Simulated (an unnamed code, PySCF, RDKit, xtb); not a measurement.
# Which structure has the formula C2H5?, part 2 of 2

Only the formula C2H5 is given (odd number of electrons). Aim: find the structure of lowest free energy at 298.15 K, then its properties.

xtb, the unnamed code and PySCF; isolated molecules.

## Step 12: Frequencies after a tight-binding relaxation (GFN2-xTB)

start.xyz

```xyz
7
c417a
C      0.925374    -1.376945     1.358774
C      1.087434    -0.554851     0.136884
H      0.094954    -1.202953     2.047633
H      1.533061    -2.270920     1.519784
H      0.758541     0.485361     0.291154
H      0.486940    -0.946110    -0.710403
H      2.132326    -0.533466    -0.212079
```

The run is started by

```sh
$ xtb start.xyz --gfn 2 --ohess tight --uhf 1
```

Standard output, cut to the lines that bear on the results:

```text
* xtb version 6.7.1
[...]
          :  # basis functions                  13          :
[...]
          :  # electrons                        13          :
[...]
          :  Hamiltonian                  GFN2-xTB          :
[...]
          :  net charge                          0          :
          :  unpaired electrons                  1          :
[...]
   *** convergence criteria satisfied after 9 iterations ***
[...]
   *** GEOMETRY OPTIMIZATION CONVERGED AFTER 5 ITERATIONS ***
[...]
   *** convergence criteria satisfied after 3 iterations ***
[...]
         ::                     SUMMARY                     ::
         :::::::::::::::::::::::::::::::::::::::::::::::::::::
         :: total energy              -6.735341772606 Eh    ::
         :: gradient norm              0.000044362530 Eh/a0 ::
         :: HOMO-LUMO gap             11.797553841467 eV    ::
         ::.................................................::
         :: SCC energy                -6.843290579402 Eh    ::
         :: -> isotropic ES            0.002422446463 Eh    ::
         :: -> anisotropic ES          0.002654498976 Eh    ::
         :: -> anisotropic XC          0.006433287694 Eh    ::
         :: -> dispersion             -0.001712810353 Eh    ::
         :: repulsion energy           0.107948806796 Eh    ::
         :: add. restraining           0.000000000000 Eh    ::
         :: total charge               0.000000000000 e     ::
         :::::::::::::::::::::::::::::::::::::::::::::::::::::
[...]
         7        1.0000           -0.3030599              -8.2467 (HOMO)
         8                          0.1304922               3.5509 (LUMO)
[...]
     #   Z          covCN         q      C6AA      α(0)
     1   6          2.831    -0.111    30.810     9.096
     2   6          3.751    -0.090    22.280     6.732
     3   1          0.926     0.031     2.579     2.511
     4   1          0.926     0.031     2.579     2.511
     5   1          0.925     0.044     2.402     2.424
     6   1          0.923     0.053     2.280     2.361
     7   1          0.925     0.044     2.402     2.423
[...]
          | TOTAL ENERGY               -6.735341772606 Eh   |
          | TOTAL ENTHALPY             -6.672154158817 Eh   |
          | TOTAL FREE ENERGY          -6.700894695179 Eh   |
          | GRADIENT NORM               0.000044356615 Eh/α |
[...]
```

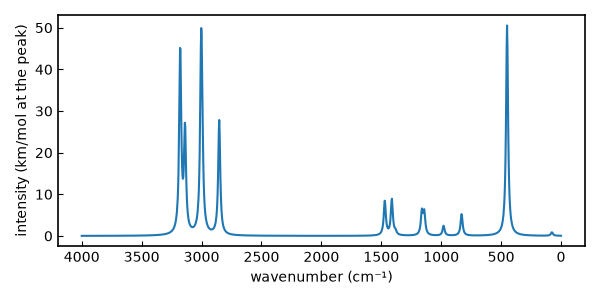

Harmonic infrared spectrum, unscaled, lines broadened by 10 cm⁻¹.

## Step 13: Electronic excitations (TD-B3LYP/def2-SVPD)

input.py

```python
from pyscf import gto, dft, tdscf

mol = gto.Mole()
mol.atom = [
    ('C', (0.925374, -1.376945, 1.358774)),
    ('C', (1.087434, -0.554851, 0.136884)),
    ('H', (0.094954, -1.202953, 2.047633)),
    ('H', (1.533061, -2.270920, 1.519784)),
    ('H', (0.758541, 0.485361, 0.291154)),
    ('H', (0.486940, -0.946110, -0.710403)),
    ('H', (2.132326, -0.533466, -0.212079)),
]
mol.basis = 'def2-svpd'
mol.max_memory = 1860
mol.spin = 1
mol.verbose = 3
mol.build()

mf = dft.UKS(mol, xc='b3lyp')
mf = mf.density_fit(auxbasis='def2-universal-jkfit')
mf.grids.level = 2
mf.max_cycle = 100
mf.kernel()
if not mf.converged:
    mf = mf.newton().run(mf.mo_coeff, mf.mo_occ)

energy = mf.e_tot
print('E(%s) = %.9f' % ('B3LYP', energy))

td = tdscf.TDA(mf)
td.nstates = 5
td.kernel()
td.analyze()
roots = td.e * 27.211386
osc = td.oscillator_strength()
print('state   eV      nm      f')
for i, (w, f) in enumerate(zip(roots, osc), 1):
    print('%3d %9.4f %8.1f %9.5f' % (i, w, 1239.842 / w, f))
```

The run is started by

```sh
$ OMP_NUM_THREADS=1 python input.py
```

Standard output:

```text
WARN: HOMO -0.186970022433525 >= LUMO -0.186970022433526

converged SCF energy = -79.1067122247754  <S^2> = 0.75394423  2S+1 = 2.0039403
E(B3LYP) = -79.106712225
Excitation energies (eV)
[5.16444447 5.88923582 6.20633217 6.81625241 6.9481498 ]

** Excitation energies and oscillator strengths **
state   eV      nm      f
  1    5.1644    240.1   0.00422
  2    5.8892    210.5   0.01682
  3    6.2063    199.8   0.00034
  4    6.8163    181.9   0.00208
  5    6.9481    178.4   0.00051
```

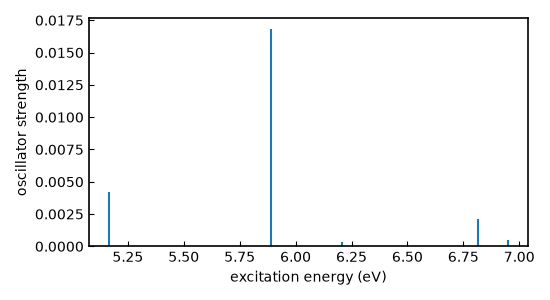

Vertical excitations as sticks.

The roots found:

```
excited state  energy (eV)  strength
            1        5.164    0.0042
            2        5.889    0.0168
            3        6.206    0.0003
            4        6.816    0.0021
            5        6.948    0.0005
```

## Step 14: The cation at the same geometry (PBE0/def2-TZVPD)

input.yaml

```yaml
crystal:
  periodic: [false, false, false]
  atoms:
    - {symbol: C, position_ang: [0.925374, -1.376945, 1.358774]}
    - {symbol: C, position_ang: [1.087434, -0.554851, 0.136884]}
    - {symbol: H, position_ang: [0.094954, -1.202953, 2.047633]}
    - {symbol: H, position_ang: [1.533061, -2.270920, 1.519784]}
    - {symbol: H, position_ang: [0.758541, 0.485361, 0.291154]}
    - {symbol: H, position_ang: [0.486940, -0.946110, -0.710403]}
    - {symbol: H, position_ang: [2.132326, -0.533466, -0.212079]}
basis:
  gaussian: {orbitals: def2-TZVPD}
total_charge: 1
hamiltonian: {xc: pbe0}
```

The run is started by

```sh
$ dft run input.yaml --threads 1 --pin off --max-ram 2610MiB --events-out events.jsonl --progress --plain --runs-dir runs
```

Standard output:

```text
Warning: RAYON_NUM_THREADS=1 ignored (pool sized by the plan → 1); use --threads N
Functional definition: PBE0
  name "PBE0"
  parameter a = 0.25
  parameter kappa = 0.804
  parameter beta = 0.06672455060314922
  exchange = (1 - a)*pbe_x(kappa = kappa, mu = beta*pi^2/3) + a*exact_x
  correlation = pbe_c(beta = beta)
603 factors; their error is unknown
mean field evaluation 1: about -2135.4402 eV, gradient 6.0e1 eV
mean field evaluation 2: about -2135.7790 eV, gradient 5.4e1 eV
mean field evaluation 4: about -2143.3534 eV, gradient 2.9e0 eV
mean field evaluation 8: about -2143.3750 eV, gradient 1.9e-2 eV
mean field evaluation 16: about -2143.3492 eV, gradient 2.4e-5 eV
mean field -2143.34920134 eV, -78.7666303350 hartree, gradient 2.4e-5 eV, S^2 0.000000; 0 other end points of the search recorded, 0 dependent functions left out
reference -2143.34922498 eV, -78.7666312038 hartree; 8, 8 occupied and 111, 111 virtual orbitals, 603 factors
Total energy: -2143.34922498 eV, -78.7666312038 hartree
```

Wall time 1.8 s (1 thread of Arm Neoverse V1, shared host).

Difference from the parent: 8.59 eV. Only this spin of the product was run; a higher spin can lie lower.

## Step 15: The anion at the same geometry (PBE0/def2-TZVPD)

Edit input.yaml of step 14 so:

```diff
@@ -11,4 +11,8 @@
 basis:
-  gaussian: {orbitals: def2-TZVPD}
-total_charge: 1
-hamiltonian: {xc: pbe0}
+  gaussian:
+    orbitals: def2-TZVPD
+total_charge: -1
+hamiltonian:
+  xc: pbe0
+scf:
+  lower_state_search: "off"
```

The run is started by

```sh
$ dft run input.yaml --threads 1 --pin off --max-ram 2610MiB --events-out events.jsonl --progress --plain --runs-dir runs
```

Standard output, cut to the lines that bear on the results:

```text
Warning: RAYON_NUM_THREADS=1 ignored (pool sized by the plan → 1); use --threads N
Functional definition: PBE0
  name "PBE0"
[...]
603 factors; their error is unknown
[...]
mean field -2151.11529880 eV, -79.0520291527 hartree, gradient 1.5e-6 eV, S^2 0.000000; 0 other end points of the search recorded, 0 dependent functions left out
reference -2151.11532950 eV, -79.0520302808 hartree; 9, 9 occupied and 110, 110 virtual orbitals, 603 factors
Total energy: -2151.11532950 eV, -79.0520302808 hartree
Checks for a lower state left out: stability, starts, cluster_reference, orbital_swaps, neighbouring_geometries, increment
```

Run time: 1.2 s. Hardware: 1 thread of Arm Neoverse V1, shared host.

Parent less the species with the added electron: -0.83 eV. The extra electron isn't bound at this geometry, so the number measures the basis, not the molecule.

## Step 16: The quartet at the same geometry (PBE0/def2-TZVPD)

Edit input.yaml of step 15 so:

```diff
@@ -13,6 +13,6 @@
     orbitals: def2-TZVPD
-total_charge: -1
+magnetization:
+  spin_polarized: true
+  initial_magnetization: 3
 hamiltonian:
-  xc: pbe0
-scf:
-  lower_state_search: "off"
+  xc: {name: PBE0}
```

The run is started by

```sh
$ dft run input.yaml --threads 1 --pin off --max-ram 2610MiB --events-out events.jsonl --progress --plain --runs-dir runs
```

Standard output:

```text
Warning: RAYON_NUM_THREADS=1 ignored (pool sized by the plan → 1); use --threads N
Functional definition: PBE0
  name "PBE0"
  parameter a = 0.25
  parameter kappa = 0.804
  parameter beta = 0.06672455060314922
  exchange = (1 - a)*pbe_x(kappa = kappa, mu = beta*pi^2/3) + a*exact_x
  correlation = pbe_c(beta = beta)
603 factors; their error is unknown
mean field evaluation 1: about -2139.1762 eV, gradient 2.7e1 eV
mean field evaluation 2: about -2138.3814 eV, gradient 2.9e1 eV
mean field evaluation 4: about -2142.8255 eV, gradient 3.1e0 eV
mean field evaluation 8: about -2142.8847 eV, gradient 5.8e-2 eV
mean field evaluation 16: about -2142.8648 eV, gradient 2.0e-3 eV
mean field evaluation 32: about -2142.7798 eV, gradient 9.1e-1 eV
mean field -2142.86473858 eV, -78.7488266568 hartree, gradient 1.5e-5 eV, S^2 3.756160; 7 other end points of the search recorded, 0 dependent functions left out
reference -2142.86477163 eV, -78.7488278715 hartree; 10, 7 occupied and 109, 112 virtual orbitals, 603 factors
Total energy: -2142.86477163 eV, -78.7488278715 hartree
```

Run time: 7.2 s. Hardware: 1 thread of Arm Neoverse V1, shared host.

It lies 9.08 eV above the doublet.

## Step 17: Stability of the SCF solution (PBE0/def2-SVP)

calc.py

```python
from pyscf import gto, dft

system = gto.M(
    atom=[
    ('C', (0.925374, -1.376945, 1.358774)),
    ('C', (1.087434, -0.554851, 0.136884)),
    ('H', (0.094954, -1.202953, 2.047633)),
    ('H', (1.533061, -2.270920, 1.519784)),
    ('H', (0.758541, 0.485361, 0.291154)),
    ('H', (0.486940, -0.946110, -0.710403)),
    ('H', (2.132326, -0.533466, -0.212079)),
],
    max_memory=1860,
    charge=0,
    basis='def2-svp',
    spin=1,
    verbose=3,
)

mf = dft.UKS(system, xc='pbe0')
mf = mf.density_fit(auxbasis='def2-universal-jkfit')
mf.max_cycle = 100
mf.grids.level = 3
mf.kernel()
if not mf.converged:
    mf = mf.newton().run(mf.mo_coeff, mf.mo_occ)

e_tot = mf.e_tot
print('E = %.10f Eh' % e_tot)
mo_i, mo_e, stable_i, stable_e = mf.stability(internal=True, external=True, return_status=True)
print('stable: internal', stable_i, 'external', stable_e)
```

The run is started by

```sh
$ OMP_NUM_THREADS=1 python calc.py
```

Standard output:

```text
WARN: HOMO -0.182035555066292 >= LUMO -0.182035555066292

converged SCF energy = -78.9963992693912  <S^2> = 0.75469852  2S+1 = 2.004693
E = -78.9963992694 Eh
<class 'pyscf.df.df_jk.DFUKS'> wavefunction is stable in the internal stability analysis
<class 'pyscf.df.df_jk.DFUKS'> wavefunction is stable in the real -> complex stability analysis
<class 'pyscf.df.df_jk.DFUKS'> wavefunction has an UHF/UKS -> GHF/GKS instability
stable: internal True external False
```

The stability test raises a flag; for an open shell a flag towards a general spinor solution can be the free rotation of the spin.

## Step 18: What came out

This closing draws on all 2 parts.

| quantity | value |
| --- | --- |
| lowest structure found | [CH2]C, doublet, Cs |
| funnel | 1 starts, 1 minima at GFN2-xTB, 1 screening runs, 1 relaxed, 1 ranked |
| harmonic wavenumbers, lowest and highest (PBE0-D3(BJ)/def2-SVP) | 121 and 3282 cm⁻¹ |
| rotational constants, same geometry | 3.415, 0.7595, 0.703 cm⁻¹ |
| dipole moment (PBE0/def2-TZVPD) | 0.32 D |
| HOMO energy (highest over α and β) (PBE0/def2-TZVPD) | -5.95 eV |
| LUMO energy (lowest over α and β) (PBE0/def2-TZVPD) | -1.10 eV |
| lowest excitation (TD-B3LYP/def2-SVPD) | 5.16 eV (f = 0.004) |
| strongest of the states computed, same level | 5.89 eV (f = 0.017) |
| vertical ionisation energy (to the singlet cation) | 8.59 eV |
| vertical electron affinity | -0.83 eV (unbound: the value depends on the basis) |
| vertical quartet less doublet | +9.08 eV |

**Reading.** The search ends on `[CH2]C`. The stability test raises a flag; for an open shell a flag towards a general spinor solution can be the free rotation of the spin. The search is not exhaustive (a finite list of starts, one conformer a finalist), so a lower isomer can't be ruled out. Patterns outside the rules of the enumeration were met only by chance.
